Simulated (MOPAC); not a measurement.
**C2H9BN2 (SMILES CN(C)BN) at PM3**

Aim: the vertical ionisation energy of C2H9BN2 at PM3, from 2 runs. 

Program for the calculation: MOPAC 23.2.5.

2 further runs of the same task are left out: 2 set aside as unsound or not needed.

**1. The molecule**

The species is C2H9BN2 (14 atoms), meant as a singlet with charge 0. As SMILES, `CN(C)BN`. Geometry: optimised at PM3. This is one conformer, not always the lowest.

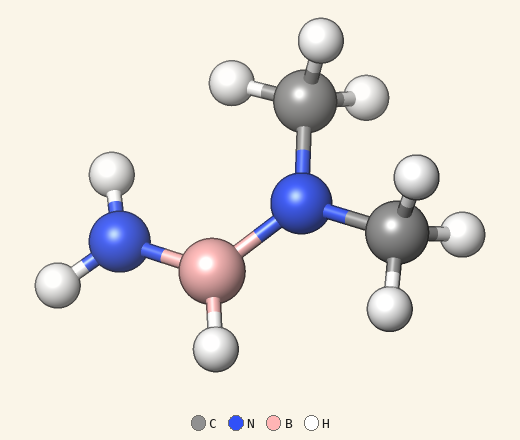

Viewed from a chosen angle; carbon grey, nitrogen blue, boron pink, hydrogen white.

**2. Vibrational wavenumbers at PM3**

The input, mol.mop:

```
PM3 THERMO(298,398,100) FORCE AUX(PRECISION=9) THREADS=1
C2H9BN2 charge 0

C     -0.763624 +1    -0.270581 +1     1.181115 +1
N      0.213265 +1    -0.230915 +1     0.082465 +1
C      1.297203 +1    -1.215646 +1     0.214920 +1
B      0.145427 +1     0.685327 +1    -1.052338 +1
N     -0.916393 +1     1.634549 +1    -1.162396 +1
H     -1.554997 +1     0.481016 +1     1.033731 +1
H     -1.246070 +1    -1.257364 +1     1.251211 +1
H     -0.283115 +1    -0.067580 +1     2.150326 +1
H      1.992571 +1    -1.140583 +1    -0.631785 +1
H      1.868391 +1    -1.055958 +1     1.142067 +1
H      0.901053 +1    -2.242089 +1     0.242223 +1
H      0.947689 +1     0.645988 +1    -1.861235 +1
H     -1.643980 +1     1.714750 +1    -0.490608 +1
H     -0.995824 +1     2.268624 +1    -1.916093 +1
```

Launch:

```bash
$ mopac mol.mop
```

mol.out:

```text
MOPAC v23.2.5
PM3 CALCULATION RESULTS

 *  PM3        - The PM3 Hamiltonian to be used
 *  FORCE      - FORCE CALCULATION SPECIFIED
 *  THREADS=1  - MULTI-THREADING NOT USED
 *  AUX        - OUTPUT AUXILIARY INFORMATION
 *  THERMO     - THERMODYNAMIC QUANTITIES TO BE CALCULATED
PM3 THERMO(298,398,100) FORCE AUX(PRECISION=9) THREADS=1
 C2H9BN2 charge 0

   ATOM   CHEMICAL          X               Y               Z
  NUMBER   SYMBOL      (ANGSTROMS)     (ANGSTROMS)     (ANGSTROMS)

     1       C         -0.76362400  *  -0.27058100  *   1.18111500  *
     2       N          0.21326500  *  -0.23091500  *   0.08246500  *
     3       C          1.29720300  *  -1.21564600  *   0.21492000  *
[... 10 lines of this table left out ...]
    14       H         -0.99582400  *   2.26862400  *  -1.91609300  *

          CARTESIAN COORDINATES

    NO.       ATOM           X           Y           Z

     1         C         -0.7636     -0.2706      1.1811
     2         N          0.2133     -0.2309      0.0825
     3         C          1.2972     -1.2156      0.2149
[... 10 lines of this table left out ...]
    14         H         -0.9958      2.2686     -1.9161

           Empirical Formula: C2 H9 N2 B  =    14 atoms

      MOLECULAR POINT GROUP   :   Cs

      RHF CALCULATION, NO. OF DOUBLY OCCUPIED LEVELS = 15

          HEAT OF FORMATION =     -41.331650 KCALS/MOLE

          CARTESIAN COORDINATE DERIVATIVES

   NUMBER  ATOM         X            Y            Z

     1       C      0.034324     0.001141     0.004240
     2       N      0.001536    -0.032265    -0.028750
     3       C     -0.012113     0.027457     0.045372
[... 10 lines of this table left out ...]
    14       H     -0.002961     0.020132     0.022020

 DIPOLE           X         Y         Z       TOTAL
 POINT-CHG.    -0.865    -0.495    -0.000     0.996
 HYBRID        -0.630    -0.060     0.006     0.632
 SUM           -1.494    -0.555     0.006     1.594

          GRADIENT NORM =   0.12397

          MOLECULAR WEIGHT =   71.92

          ROTATIONAL CONSTANTS IN CM(-1)

          A =    0.28427601   B =    0.11769467   C =    0.08592999

           PRINCIPAL MOMENTS OF INERTIA IN UNITS OF 10**(-40)*GRAM-CM**2

          A =       98.4703   B =      237.8421   C =      325.7623

          ORIENTATION OF MOLECULE IN FORCE CALCULATION

    NO.       ATOM         X         Y         Z

     1          C      -1.4742    0.4709   -0.0009
     2          N      -0.0035    0.4709   -0.0009
     3          C       0.5910    1.8158   -0.0009
[... 10 lines of this table left out ...]
    14          H       0.7538   -2.8653    0.0043

    FIRST DERIVATIVES WILL BE USED IN THE CALCULATION OF SECOND DERIVATIVES

          ESTIMATED TIME TO COMPLETE CALCULATION =        0.66 SECONDS

    FOR POINT-GROUP Cs   THERE ARE   2 UNIQUE SYMMETRY FUNCTIONS.

 STEP:   1 TIME =     0.01 SECS, INTEGRAL =      0.01 TIME LEFT: 172799.98
 STEP:   2 TIME =     0.00 SECS, INTEGRAL =      0.01 TIME LEFT: 172799.98
 STEP:   3 TIME =     0.00 SECS, INTEGRAL =      0.01 TIME LEFT: 172799.98
 STEP:   4 TIME =     0.01 SECS, INTEGRAL =      0.02 TIME LEFT: 172799.98
 STEP:   5 TIME =     0.00 SECS, INTEGRAL =      0.02 TIME LEFT: 172799.98
 STEP:   6 TIME =     0.00 SECS, INTEGRAL =      0.02 TIME LEFT: 172799.98
 STEP:   7 TIME =     0.01 SECS, INTEGRAL =      0.02 TIME LEFT: 172799.97
 STEP:   8 TIME =     0.00 SECS, INTEGRAL =      0.02 TIME LEFT: 172799.97
 STEP:   9 TIME =     0.01 SECS, INTEGRAL =      0.03 TIME LEFT: 172799.96
 STEP:  10 TIME =     0.01 SECS, INTEGRAL =      0.04 TIME LEFT: 172799.95
 STEP:  11 TIME =     0.00 SECS, INTEGRAL =      0.04 TIME LEFT: 172799.95
 STEP:  12 TIME =     0.00 SECS, INTEGRAL =      0.04 TIME LEFT: 172799.95
 STEP:  13 TIME =     0.01 SECS, INTEGRAL =      0.05 TIME LEFT: 172799.95
 STEP:  14 TIME =     0.00 SECS, INTEGRAL =      0.05 TIME LEFT: 172799.95
 STEP:  15 TIME =     0.01 SECS, INTEGRAL =      0.05 TIME LEFT: 172799.94
 STEP:  16 TIME =     0.01 SECS, INTEGRAL =      0.06 TIME LEFT: 172799.93
 STEP:  17 TIME =     0.00 SECS, INTEGRAL =      0.06 TIME LEFT: 172799.93
 STEP:  18 TIME =     0.01 SECS, INTEGRAL =      0.07 TIME LEFT: 172799.92
 STEP:  19 TIME =     0.00 SECS, INTEGRAL =      0.07 TIME LEFT: 172799.92
 STEP:  20 TIME =     0.01 SECS, INTEGRAL =      0.08 TIME LEFT: 172799.91
 STEP:  21 TIME =     0.00 SECS, INTEGRAL =      0.08 TIME LEFT: 172799.91
 STEP:  22                       INTEGRAL =      0.08 TIME LEFT: 172799.91
 STEP:  23                       INTEGRAL =      0.08 TIME LEFT: 172799.91
 STEP:  24                       INTEGRAL =      0.08 TIME LEFT: 172799.91
 STEP:  25 TIME =     0.00 SECS, INTEGRAL =      0.08 TIME LEFT: 172799.91
 STEP:  26 TIME =     0.01 SECS, INTEGRAL =      0.09 TIME LEFT: 172799.91
 STEP:  27 TIME =     0.00 SECS, INTEGRAL =      0.09 TIME LEFT: 172799.91
 STEP:  28 TIME =     0.01 SECS, INTEGRAL =      0.09 TIME LEFT: 172799.90
 STEP:  29 TIME =     0.00 SECS, INTEGRAL =      0.09 TIME LEFT: 172799.90
 STEP:  30 TIME =     0.01 SECS, INTEGRAL =      0.10 TIME LEFT: 172799.89
 STEP:  31                       INTEGRAL =      0.10 TIME LEFT: 172799.89
 STEP:  32                       INTEGRAL =      0.10 TIME LEFT: 172799.89
 STEP:  33                       INTEGRAL =      0.10 TIME LEFT: 172799.89
 STEP:  34 TIME =     0.01 SECS, INTEGRAL =      0.11 TIME LEFT: 172799.88
 STEP:  35 TIME =     0.00 SECS, INTEGRAL =      0.11 TIME LEFT: 172799.88
 STEP:  36 TIME =     0.01 SECS, INTEGRAL =      0.12 TIME LEFT: 172799.88
 STEP:  37 TIME =     0.00 SECS, INTEGRAL =      0.12 TIME LEFT: 172799.88
 STEP:  38 TIME =     0.01 SECS, INTEGRAL =      0.12 TIME LEFT: 172799.87
 STEP:  39 TIME =     0.00 SECS, INTEGRAL =      0.12 TIME LEFT: 172799.87
[... 33 lines left out ...]
          HEAT OF FORMATION =     -41.331650 KCALS/MOLE
[... 55 lines left out ...]
           MASS-WEIGHTED COORDINATE ANALYSIS (NORMAL COORDINATES)
[... 55 lines left out ...]
 TRANSITION DIPOLE   0.1014         C  3 -- H 11         +16.2% (393.4%)     13.7%
[... 7 lines left out ...]
 TRANSITION DIPOLE   0.0411         C  3 -- H 10         +17.1% (369.3%)      2.5%
[... 7 lines left out ...]
 TRANSITION DIPOLE   0.1425         N  2 -- C  3         +15.2% (212.2%)      0.0%
[... 7 lines left out ...]
 TRANSITION DIPOLE   0.1999         N  5 -- H 13         +13.6% (293.8%)     99.1%
[... 8 lines left out ...]
 TRANSITION DIPOLE   0.4033         C  1 -- H  6         +16.9% (185.5%)      0.0%
[... 7 lines left out ...]
 TRANSITION DIPOLE   0.1013         C  3 -- H 10         +10.9% (131.0%)     34.9%
[... 7 lines left out ...]
 TRANSITION DIPOLE   0.8426         N  5 -- H 13         +36.3% ( 72.5%)      0.0%
[... 7 lines left out ...]
 TRANSITION DIPOLE   0.3102         B  4 -- N  5         +12.9% (115.2%)      3.2%
[... 7 lines left out ...]
 TRANSITION DIPOLE   0.2230         N  5 -- H 14         +17.7% ( 44.9%)      0.0%
[... 7 lines left out ...]
 TRANSITION DIPOLE   0.5177         N  5 -- H 14         +14.6% ( 75.8%)     31.1%
[... 7 lines left out ...]
 TRANSITION DIPOLE   0.1350         N  2 -- B  4          +6.0% ( 24.5%)      0.0%
[... 7 lines left out ...]
 TRANSITION DIPOLE   0.1040         B  4 -- N  5         +11.3% ( 54.0%)      0.5%
[... 7 lines left out ...]
 TRANSITION DIPOLE   0.2731         C  3 -- H 11         +16.0% ( 58.1%)      3.3%
[... 7 lines left out ...]
 TRANSITION DIPOLE   0.0068         C  3 -- H 11         +19.5% ( 58.6%)      7.6%
[... 7 lines left out ...]
 TRANSITION DIPOLE   0.4963         C  1 -- H  7         +12.8% ( 49.3%)      4.3%
[... 7 lines left out ...]
 TRANSITION DIPOLE   0.2517         C  1 -- H  7         +18.9% ( 54.9%)      7.4%
[... 7 lines left out ...]
 TRANSITION DIPOLE   0.0146         B  4 -- N  5         +21.1% ( 57.0%)     24.9%
[... 7 lines left out ...]
 TRANSITION DIPOLE   2.2083         N  2 -- B  4         +17.1% ( 61.3%)     14.9%
[... 7 lines left out ...]
 TRANSITION DIPOLE   0.4486         N  2 -- C  3         +23.0% ( 60.2%)     67.7%
[... 7 lines left out ...]
 TRANSITION DIPOLE   1.9574         C  1 -- N  2         +16.0% ( 52.8%)     24.3%
[... 7 lines left out ...]
 TRANSITION DIPOLE   0.0388         C  3 -- H 11         +15.4% ( 34.4%)     12.1%
[... 7 lines left out ...]
 TRANSITION DIPOLE   0.0380         C  1 -- H  7         +15.7% ( 34.3%)     11.6%
[... 7 lines left out ...]
 TRANSITION DIPOLE   0.4112         C  1 -- H  7         +19.2% ( 44.9%)      4.7%
[... 7 lines left out ...]
 TRANSITION DIPOLE   0.1216         C  3 -- H 11         +23.0% ( 42.7%)      2.6%
[... 5 lines left out ...]
 VIBRATION         25   14A'          ATOM PAIR      ENERGY CONTRIBUTION    RADIAL
 FREQUENCY          1397.66         C  3 -- H  9         +23.5% ( 60.7%)      5.0%
 TRANSITION DIPOLE   0.7417         N  2 -- C  3         +23.2% ( 60.3%)     98.9%
 TRAVEL (Ang.)       0.1886         C  3 -- H 11         +18.1% ( 53.3%)      2.8%
 REDUCED MASS        1.3561         C  3 -- H 10         +18.1% ( 53.3%)      2.8%
 EFFECTIVE MASS      5.8592
 FORCE CONSTANT      1.5608

 VIBRATION         26   15A'          ATOM PAIR      ENERGY CONTRIBUTION    RADIAL
 FREQUENCY          1398.80         C  1 -- N  2         +22.8% ( 61.7%)     98.2%
 TRANSITION DIPOLE   0.3406         C  1 -- H  6         +20.9% ( 59.0%)      6.1%
 TRAVEL (Ang.)       0.1807         C  1 -- H  7         +18.4% ( 55.3%)      2.5%
 REDUCED MASS        1.4758         C  1 -- H  8         +18.4% ( 55.3%)      2.6%
 EFFECTIVE MASS      6.3004
 FORCE CONSTANT      1.7014

 VIBRATION         27   16A'          ATOM PAIR      ENERGY CONTRIBUTION    RADIAL
 FREQUENCY          1637.36         N  5 -- H 14         +45.7% ( 61.3%)      4.1%
 TRANSITION DIPOLE   0.1400         N  5 -- H 13         +44.0% ( 60.1%)      3.4%
 TRAVEL (Ang.)       0.2623         B  4 -- N  5          +8.9% ( 27.1%)    100.0%
 REDUCED MASS        0.5984         C  1 -- H  6          +0.4% (  5.8%)      7.5%
 EFFECTIVE MASS      2.2847
 FORCE CONSTANT      0.9452

 VIBRATION         28   17A'          ATOM PAIR      ENERGY CONTRIBUTION    RADIAL
 FREQUENCY          2645.17         B  4 -- H 12         +97.4% (100.0%)    100.0%
 TRANSITION DIPOLE   0.1750         B  4 -- N  5          +1.3% ( 11.5%)     25.6%
 TRAVEL (Ang.)       0.1663         N  2 -- B  4          +1.3% ( 11.4%)     24.6%
 REDUCED MASS        0.9219
 EFFECTIVE MASS      1.4475
 FORCE CONSTANT      3.8003

 VIBRATION         29   18A'          ATOM PAIR      ENERGY CONTRIBUTION    RADIAL
 FREQUENCY          3018.52         C  1 -- H  6         +73.2% ( 88.4%)     99.2%
 TRANSITION DIPOLE   0.0576         C  1 -- H  8         +12.7% ( 36.8%)     79.0%
 TRAVEL (Ang.)       0.1924         C  1 -- H  7         +12.7% ( 36.8%)     79.5%
 REDUCED MASS        0.6033         C  1 -- N  2          +1.1% ( 11.0%)      0.5%
 EFFECTIVE MASS      1.5347
 FORCE CONSTANT      3.2387

 VIBRATION         30   12A"          ATOM PAIR      ENERGY CONTRIBUTION    RADIAL
 FREQUENCY          3022.70         C  3 -- H 11         +38.3% ( 63.9%)     96.8%
 TRANSITION DIPOLE   0.1375         C  3 -- H 10         +38.3% ( 63.9%)     96.8%
 TRAVEL (Ang.)       0.2574         C  1 -- H  8         +10.7% ( 33.9%)     96.9%
 REDUCED MASS        0.3368         C  1 -- H  7         +10.7% ( 33.9%)     96.8%
 EFFECTIVE MASS      1.5131
 FORCE CONSTANT      1.8130

 VIBRATION         31   13A"          ATOM PAIR      ENERGY CONTRIBUTION    RADIAL
 FREQUENCY          3027.00         C  1 -- H  7         +38.3% ( 63.9%)     96.7%
 TRANSITION DIPOLE   0.0240         C  1 -- H  8         +38.3% ( 63.9%)     96.9%
 TRAVEL (Ang.)       0.2572         C  3 -- H 11         +10.7% ( 33.8%)     96.7%
 REDUCED MASS        0.3368         C  3 -- H 10         +10.7% ( 33.8%)     96.7%
 EFFECTIVE MASS      1.5146
 FORCE CONSTANT      1.8182

 VIBRATION         32   19A'          ATOM PAIR      ENERGY CONTRIBUTION    RADIAL
 FREQUENCY          3047.89         C  3 -- H  9         +50.9% ( 73.5%)     98.1%
 TRANSITION DIPOLE   0.1349         C  3 -- H 10         +24.0% ( 50.5%)     88.2%
 TRAVEL (Ang.)       0.2319         C  3 -- H 11         +24.0% ( 50.5%)     88.3%
 REDUCED MASS        0.4113         N  2 -- C  3          +1.1% ( 10.8%)      0.3%
 EFFECTIVE MASS      1.5241
 FORCE CONSTANT      2.2511

 VIBRATION         33   20A'          ATOM PAIR      ENERGY CONTRIBUTION    RADIAL
 FREQUENCY          3112.61         C  1 -- H  7         +37.7% ( 59.2%)     98.1%
 TRANSITION DIPOLE   0.0686         C  1 -- H  8         +37.7% ( 59.2%)     98.1%
 TRAVEL (Ang.)       0.2552         C  1 -- H  6         +23.3% ( 46.5%)     95.2%
 REDUCED MASS        0.3327         C  3 -- H  9          +0.5% (  7.1%)     99.6%
 EFFECTIVE MASS      1.1348
 FORCE CONSTANT      1.8991

 VIBRATION         34   21A'          ATOM PAIR      ENERGY CONTRIBUTION    RADIAL
 FREQUENCY          3125.01         C  3 -- H  9         +48.9% ( 67.5%)     98.9%
 TRANSITION DIPOLE   0.1021         C  3 -- H 11         +25.0% ( 48.2%)     95.5%
 TRAVEL (Ang.)       0.2475         C  3 -- H 10         +25.0% ( 48.2%)     95.5%
 REDUCED MASS        0.3522         C  1 -- H  7          +0.3% (  5.6%)     98.5%
 EFFECTIVE MASS      1.1414
 FORCE CONSTANT      2.0264

 VIBRATION         35   22A'          ATOM PAIR      ENERGY CONTRIBUTION    RADIAL
 FREQUENCY          3441.38         N  5 -- H 13         +73.4% ( 88.2%)     99.0%
 TRANSITION DIPOLE   0.0675         N  5 -- H 14         +25.6% ( 52.1%)     93.7%
 TRAVEL (Ang.)       0.1753         B  4 -- N  5          +0.9% (  9.5%)      3.0%
 REDUCED MASS        0.6374         C  1 -- H  6          +0.1% (  3.8%)     97.4%
 EFFECTIVE MASS      1.5482
 FORCE CONSTANT      4.4473

 VIBRATION         36   23A'          ATOM PAIR      ENERGY CONTRIBUTION    RADIAL
 FREQUENCY          3568.51         N  5 -- H 14         +76.3% ( 85.5%)     99.6%
 TRANSITION DIPOLE   0.0633         N  5 -- H 13         +23.2% ( 47.2%)     92.2%
 TRAVEL (Ang.)       0.1771         B  4 -- N  5          +0.4% (  6.4%)     85.0%
 REDUCED MASS        0.6023
 EFFECTIVE MASS      1.2532
 FORCE CONSTANT      4.5192

      SYMMETRY NUMBER FOR POINT-GROUP Cs  =  1

          SYSTEM IS A GROUND STATE

 C2H9BN2 charge 0

          MOLECULE IS NOT LINEAR

          THERE ARE 36 GENUINE VIBRATIONS IN THIS SYSTEM
          THIS THERMODYNAMICS CALCULATION IS LIMITED TO
          MOLECULES WHICH HAVE NO INTERNAL ROTATIONS

                    CALCULATED THERMODYNAMIC PROPERTIES
                                          *
   TEMP. (K)   PARTITION FUNCTION   H.O.F.    ENTHALPY  HEAT CAPACITY ENTROPY
                                   KCAL/MOL   CAL/MOLE    CAL/K/MOL  CAL/K/MOL

 298.00  VIB.     0.5538D+02                  2943.1931    19.5579    17.8537
         ROT.     0.9853D+05                   888.2803     2.9808    25.8300
         INT.     0.5457D+07                  3831.4734    22.5387    43.6837
[... 13 lines of this table left out ...]
         TOT.                      -38.252    8391.9917    34.0268    91.2836

   *: NOTE: HEATS OF FORMATION ARE RELATIVE TO THE
            ELEMENTS IN THEIR STANDARD STATE AT 298K
              (=  Standard Enthalpy of Formation).

            Hvib:  Zero-point energy is not included.
                   frequencies of less than zero cm-1 are not included.
            Hrot = (3/2)RT
            Htra = (3/2)RT + pV = (5/2)RT

            Heat capacity is Cp, not Cv

           FORCE CONSTANT IN CARTESIAN COORDINATES (Millidynes/A)

    ATOM   CHEMICAL       X               Y               Z
   NUMBER   SYMBOL  FORCE CONSTANT  FORCE CONSTANT  FORCE CONSTANT

      1       C        8.359940        8.554642        7.779115
      2       N        8.576568        9.081994        0.789666
      3       C        8.701781        8.335008        7.780060
[... 10 lines of this table left out ...]
     14       H        2.819632        5.082051        0.121743

 *                    *
 * JOB ENDED NORMALLY *
 *                    *

 TOTAL JOB TIME:             0.18 SECONDS

 == MOPAC DONE ==
```

Run time: 0.2 s. Hardware: 1 thread of Arm Neoverse V2, shared host.

(Part 1 of 2 ends here.)
